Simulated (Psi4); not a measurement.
# CH4Sb (SMILES [CH3][SbH]): UHF/STO-3G

What is the vertical ionisation energy of CH4Sb at UHF/STO-3G? 

The calculation is run with Psi4 1.11.

6 further runs of the same task are left out: 3 that didn't finish, 3 set aside as unsound or not needed.

### Step 1. The molecule

CH4Sb: 6 atoms, total charge 0, spin state doublet. SMILES: `[CH3][SbH]`. The coordinates come from a PBE0-D4/def2-TZVP relaxation.

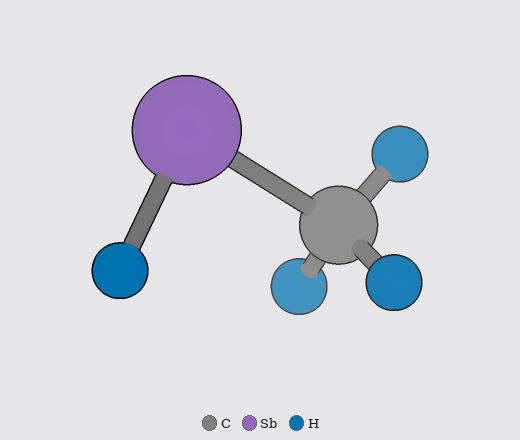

The structure, seen from a chosen angle (carbon grey, antimony purple, hydrogen blue).

### Step 2. Energy and gradient at UHF/STO-3G

Contents of job.in:

```
memory 1600 MB

molecule {
  0 2
  C
  Sb 1 2.162079
  H 1 1.090267 2 109.88878
  H 1 1.089475 3 109.43993 2 119.75218
  H 1 1.090238 4 109.45145 3 -119.48774
  H 2 1.715603 1 92.84025 4 179.77179
  units angstrom
}

set globals {
  basis STO-3G
  reference uhf
  scf_type pk
}

E, wfn = gradient("scf", return_wfn=True)
```

Command:

```
$ psi4 -n 1 job.in job.out
```

job.out:

```text
[...]
  Running in c1 symmetry.
[...]
  Nuclear repulsion =  131.544386555471704
[...]
  Multiplicity = 2
[...]
  Nalpha       = 31
  Nbeta        = 30
[...]
    Number of basis functions: 36
[...]
   @UHF iter   1: -6290.90139341348549   -3.59964e+00   1.14218e-02 ADIIS/DIIS
[...]
   @UHF iter  14: -6291.08042121789367   -4.54747e-12   3.55621e-09 DIIS
[...]
   @S^2 Observed:                7.608524144E-01
[...]
    Orbital Energies [Eh]
    ---------------------
    Alpha Occupied:
       1A   -1073.788404     2A   -161.195037     3A   -152.841259
       4A   -152.840274     5A   -152.839905     6A    -31.528062
       7A    -28.493012     8A    -28.491445     9A    -28.489749
      10A    -19.833492    11A    -19.833374    12A    -19.832031
      13A    -19.831545    14A    -19.831409    15A    -10.996759
      16A     -5.361145    17A     -4.063557    18A     -4.059308
      19A     -4.051912    20A     -1.211836    21A     -1.210675
      22A     -1.209235    23A     -1.204687    24A     -1.203059
      25A     -0.887135    26A     -0.583480    27A     -0.522580
      28A     -0.519730    29A     -0.366660    30A     -0.268343
      31A     -0.224532
[...]
  @UHF Final Energy: -6291.08042121789367
   => Energetics <=
    Nuclear Repulsion Energy =            131.5443865554717036
    One-Electron Energy =               -8950.3903311768772255
    Two-Electron Energy =                2527.7655234035119065
    Total Energy =                      -6291.0804212178936723
  UHF NO Occupations:
  HONO-2 :   29  A 1.9974596
  HONO-1 :   30  A 1.9971869
[...]
 Multipole Moments:
 ------------------------------------------------------------------------------------
     Multipole            Electronic (a.u.)      Nuclear  (a.u.)        Total (a.u.)
 ------------------------------------------------------------------------------------
 L = 1.  Multiply by 2.5417464519 to convert [e a0] to [Debye]
 Dipole X            :         -1.3438137            1.5446003            0.2007866
 Dipole Y            :         -0.7680965            0.8828557            0.1147591
 Dipole Z            :         10.2463146          -10.4828163           -0.2365017
 Magnitude           :                                                    0.3307839
[...]
  -Total Gradient:
     Atom            X                  Y                   Z
    ------   -----------------  -----------------  -----------------
       1        0.000663309864     0.000343288400    -0.015015206551
       2       -0.022915668812    -0.013087415748     0.007598713122
       3        0.000351962701     0.008158271985     0.001674749759
       4       -0.007804307799    -0.004492331883     0.002781535482
       5        0.007233572839    -0.003756192015     0.001681020988
       6        0.022471131207     0.012834379248     0.001279187153
[...]
```

Run time: 2.8 s. Hardware: 1 thread of Intel Xeon Platinum 8375C at 2.90GHz (Ice Lake), shared host; peak memory 0.19 GiB.

### Step 3. The singlet cation at the same level

Contents of calc.py:

```python
import psi4

psi4.set_memory(1600000000)
psi4.set_num_threads(1)
psi4.core.set_output_file('run.log', False)

molecule = psi4.geometry("""
1 1
C
Sb 1 2.162079
H 1 1.090267 2 109.88878
H 1 1.089475 3 109.43993 2 119.75218
H 1 1.090238 4 109.45145 3 -119.48774
H 2 1.715603 1 92.84025 4 179.77179
""")

psi4.set_options(dict(reference='uhf', scf_type='pk'))

e_tot, wfn = psi4.gradient('scf/STO-3G', return_wfn=True)
print('gradient / Eh bohr^-1')
print(e_tot.np.round(6))
print(f'energy = {wfn.energy():.10f} Eh')
```

Command:

```
$ python calc.py
```

run.log, cut to the lines that bear on the results:

```text
[...]
  Running in c1 symmetry.
[...]
  Nuclear repulsion =  131.544386555471704
[...]
  Multiplicity = 1
[...]
  Nalpha       = 30
  Nbeta        = 30
[...]
    Number of basis functions: 36
[...]
   @UHF iter   1: -6290.72231546667899   -3.42056e+00   1.12882e-02 DIIS/ADIIS
[...]
   @UHF iter   9: -6290.86948157459301   -1.81899e-12   4.18672e-09 DIIS
[...]
   @S^2 Observed:                7.105427358E-15
[...]
  @UHF Final Energy: -6290.86948157459301
   => Energetics <=
    Nuclear Repulsion Energy =            131.5443865554717036
    One-Electron Energy =               -8928.8707240606509004
    Two-Electron Energy =                2506.4568559305862436
    Total Energy =                      -6290.8694815745930100
  UHF NO Occupations:
  HONO-2 :   28  A 2.0000000
  HONO-1 :   29  A 2.0000000
[...]
 Multipole Moments:
 ------------------------------------------------------------------------------------
     Multipole            Electronic (a.u.)      Nuclear  (a.u.)        Total (a.u.)
 ------------------------------------------------------------------------------------
 L = 1.  Multiply by 2.5417464519 to convert [e a0] to [Debye]
 Dipole X            :         -1.1510523            1.5446003            0.3935480
 Dipole Y            :         -0.6577624            0.8828557            0.2250933
 Dipole Z            :         10.0391721          -10.4828163           -0.4436442
 Magnitude           :                                                    0.6343242
[...]
  -Total Gradient:
     Atom            X                  Y                   Z
    ------   -----------------  -----------------  -----------------
       1        0.009261821385     0.005364412601    -0.013268995233
       2       -0.021065748562    -0.012055109049     0.016632035932
       3       -0.001303693672     0.002992943967    -0.001799697218
       4       -0.006069002673    -0.003511902422     0.001531093302
       5        0.001943733127    -0.002632383251    -0.001784042881
       6        0.017232890394     0.009842038142    -0.001310393947
[...]
```

On the terminal:

```text
gradient / Eh bohr^-1
[[ 0.009262  0.005364 -0.013269]
 [-0.021066 -0.012055  0.016632]
 [-0.001304  0.002993 -0.0018  ]
 [-0.006069 -0.003512  0.001531]
 [ 0.001944 -0.002632 -0.001784]
 [ 0.017233  0.009842 -0.00131 ]]
energy = -6290.8694815746 Eh
```

It took 2.4 s on 1 thread of Intel Xeon Platinum 8375C at 2.90GHz (Ice Lake), shared host; peak memory 0.19 GiB.

### Step 4. Results

At UHF/STO-3G:

| quantity | value |
| --- | --- |
| doublet CH4Sb: total energy | -6291.08042 Eh |
| doublet CH4Sb: dipole moment | 0.84 D |
| doublet CH4Sb: HOMO energy (highest over α and β) | -6.11 eV |
| doublet CH4Sb: LUMO energy (lowest over α and β) | 4.49 eV |
| doublet CH4Sb: ⟨S²⟩ | 0.761 |
| doublet CH4Sb: largest force on an atom | 1.412 eV/Å |
| singlet cation: total energy | -6290.86948 Eh |
| singlet cation: HOMO energy | -14.50 eV |
| singlet cation: LUMO energy | -5.35 eV |
| singlet cation: HOMO–LUMO gap | 9.15 eV |
| singlet cation: largest force on an atom | 1.513 eV/Å |
| vertical ionisation energy (to the singlet cation) | 5.740 eV |

What this shows: The vertical ionisation energy comes to 5.74 eV (132 kcal/mol). The largest force (doublet CH4Sb) is 1.41 eV/Å: the shape isn't a stationary point for this species at this level. Only the singlet of the ionised species was computed; a triplet could lie lower. In a minimal basis such a difference can be off by several eV, whatever the method. Relativity is left out (doublet CH4Sb) although the molecule holds a heavy atom. Relativity is left out (singlet cation) although the molecule holds a heavy atom.
